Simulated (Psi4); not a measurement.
**C3H2O (2-cyclopropen-1-one): B3LYP/def2-SVP (density fitting with def2-universal-jkfit, sweep point 3)**

What is the vertical ionisation energy of C3H2O (2-cyclopropen-1-one) at B3LYP/def2-SVP (density fitting with def2-universal-jkfit, sweep point 3)? 

The calculation is run with Psi4 1.11.

2 further runs of the same task are left out: 2 set aside as unsound or not needed.

## Step 1: The molecule

The species is C3H2O (6 atoms), meant as a singlet with charge 0. As SMILES, `O=c1cc1`. The coordinates come from a PBE0-D4/def2-TZVP relaxation.

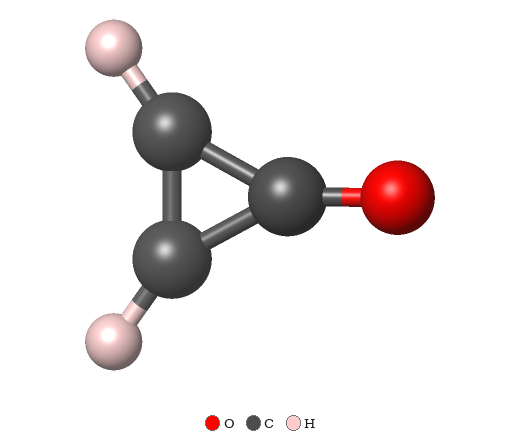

The structure, seen from a chosen angle (oxygen red, carbon dark grey, hydrogen pink).

## Step 2: A single-point energy at B3LYP/def2-SVP (density fitting with def2-universal-jkfit, sweep point 3)

Input file calc.in:

```
memory 1.6 GB

molecule geom {
  0 1
  O     -0.019410    -1.860760     0.851810
  C     -0.008060    -0.772930     0.353820
  C      0.589100     0.229390    -0.462270
  C     -0.581400     0.509900     0.123850
  H      1.361720     0.623210    -1.110520
  H     -1.341940     1.271190     0.243330
  symmetry c1
}

set basis def2-SVP
set puream true
set scf_type df
set dft_radial_points 99
set dft_spherical_points 590
set df_basis_scf def2-universal-jkfit

E = energy("b3lyp")
```

Started as:

```
$ psi4 -i calc.in -o calc.out -n 1
```

calc.out:

```text
[...]
  Running in c1 symmetry.
[...]
  Nuclear repulsion =   96.039462952023001
[...]
  Multiplicity = 1
[...]
  Nalpha       = 14
  Nbeta        = 14
[...]
    Number of basis functions: 66
[...]
   @DF-RKS iter   1:  -190.30538937773815   -7.72122e-02   9.57148e-03 DIIS/ADIIS
[...]
   @DF-RKS iter   8:  -190.50331796495610   -3.55390e-08   4.53655e-07 DIIS
[...]
    Orbital Energies [Eh]
    ---------------------
    Doubly Occupied:
       1A    -19.113977     2A    -10.295299     3A    -10.247691
       4A    -10.246932     5A     -1.029141     6A     -0.920490
       7A     -0.601903     8A     -0.586233     9A     -0.465912
      10A     -0.438739    11A     -0.429760    12A     -0.394239
      13A     -0.306821    14A     -0.242647
[...]
  @DF-RKS Final Energy:  -190.50331796495610
   => Energetics <=
    Nuclear Repulsion Energy =             96.0394629520230012
    One-Electron Energy =                -447.5963577094819357
    Two-Electron Energy =                 181.7125809897998181
    DFT Exchange-Correlation Energy =     -20.6590041972969480
    Empirical Dispersion Energy =           0.0000000000000000
    VV10 Nonlocal Energy =                  0.0000000000000000
    Total Energy =                       -190.5033179649560964
[...]
 Multipole Moments:
 ------------------------------------------------------------------------------------
     Multipole            Electronic (a.u.)      Nuclear  (a.u.)        Total (a.u.)
 ------------------------------------------------------------------------------------
 L = 1.  Multiply by 2.5417464519 to convert [e a0] to [Debye]
 Dipole X            :         -0.0141261            0.0287115            0.0145854
 Dipole Y            :         -1.3534330            2.7504424            1.3970095
 Dipole Z            :          0.6195501           -1.2590672           -0.6395171
 Magnitude           :                                                    1.5364994
[...]
```

Wall time 9.9 s (1 thread of Intel Xeon at 2.70GHz, shared host); peak memory 0.8 GiB.

## Step 3: The doublet cation, same level

Input file job.in:

```
memory 1600 mb

molecule {
  1 2
  O     -0.019410    -1.860760     0.851810
  C     -0.008060    -0.772930     0.353820
  C      0.589100     0.229390    -0.462270
  C     -0.581400     0.509900     0.123850
  H      1.361720     0.623210    -1.110520
  H     -1.341940     1.271190     0.243330
  units angstrom
  symmetry c1
}

set basis def2-SVP
set reference uks
set puream true
set scf_type df
set dft_radial_points 99
set dft_spherical_points 590
set df_basis_scf def2-universal-jkfit
set maxiter 100

energy('b3lyp')
```

Started as:

```
$ psi4 -n 1 job.in job.out
```

job.out:

```text
[...]
  Running in c1 symmetry.
[...]
  Nuclear repulsion =   96.039462952023001
[...]
  Multiplicity = 2
[...]
  Nalpha       = 14
  Nbeta        = 13
[...]
    Number of basis functions: 66
[...]
   @DF-UKS iter   1:  -190.08463786546767    1.43539e-01   5.48420e-03 DIIS/ADIIS
[...]
   @DF-UKS iter   9:  -190.15385185264185   -3.71414e-08   5.79182e-07 DIIS
[...]
   @S^2 Observed:                7.566219192E-01
[...]
    Orbital Energies [Eh]
    ---------------------
    Alpha Occupied:
       1A    -19.511386     2A    -10.604090     3A    -10.546152
       4A    -10.545387     5A     -1.396138     6A     -1.227376
       7A     -0.878115     8A     -0.855531     9A     -0.799363
      10A     -0.766083    11A     -0.747894    12A     -0.688554
      13A     -0.617229    14A     -0.599530
    Alpha Virtual:
      15A     -0.308309    16A     -0.261291    17A     -0.146172
      18A     -0.116273    19A     -0.115015    20A     -0.083742
      21A     -0.030947    22A      0.067010    23A      0.101661
      24A      0.166738    25A      0.185540    26A      0.266414
[...]
  @DF-UKS Final Energy:  -190.15385185264185
   => Energetics <=
    Nuclear Repulsion Energy =             96.0394629520230012
    One-Electron Energy =                -439.0071236607227547
    Two-Electron Energy =                 173.1601579596614329
    DFT Exchange-Correlation Energy =     -20.3463491036035045
    Empirical Dispersion Energy =           0.0000000000000000
    VV10 Nonlocal Energy =                  0.0000000000000000
    Total Energy =                       -190.1538518526418500
[...]
 Multipole Moments:
 ------------------------------------------------------------------------------------
     Multipole            Electronic (a.u.)      Nuclear  (a.u.)        Total (a.u.)
 ------------------------------------------------------------------------------------
 L = 1.  Multiply by 2.5417464519 to convert [e a0] to [Debye]
 Dipole X            :         -0.0142819            0.0287115            0.0144296
 Dipole Y            :         -1.3684053            2.7504424            1.3820372
 Dipole Z            :          0.6264054           -1.2590672           -0.6326618
 Magnitude           :                                                    1.5200315
[...]
```

Wall time 14 s (1 thread of Intel Xeon at 2.70GHz, shared host); peak memory 0.8 GiB.

## Step 4: Summary of results

Level: B3LYP/def2-SVP (density fitting with def2-universal-jkfit, sweep point 3).

```
                                          quantity          value
                       singlet C3H2O: total energy  -190.50332 Eh
                      singlet C3H2O: dipole moment         3.91 D
                        singlet C3H2O: HOMO energy       -6.60 eV
                        singlet C3H2O: LUMO energy       -1.24 eV
                      singlet C3H2O: HOMO–LUMO gap        5.36 eV
                      doublet cation: total energy  -190.15385 Eh
doublet cation: HOMO energy (highest over α and β)      -16.31 eV
 doublet cation: LUMO energy (lowest over α and β)      -12.42 eV
                              doublet cation: ⟨S²⟩          0.757
vertical ionisation energy (to the doublet cation)       9.509 eV
```

In words: The vertical ionisation energy comes to 9.51 eV (918 kJ/mol). The negative HOMO energy of the first species, 6.60 eV, lies 2.91 eV below that difference.
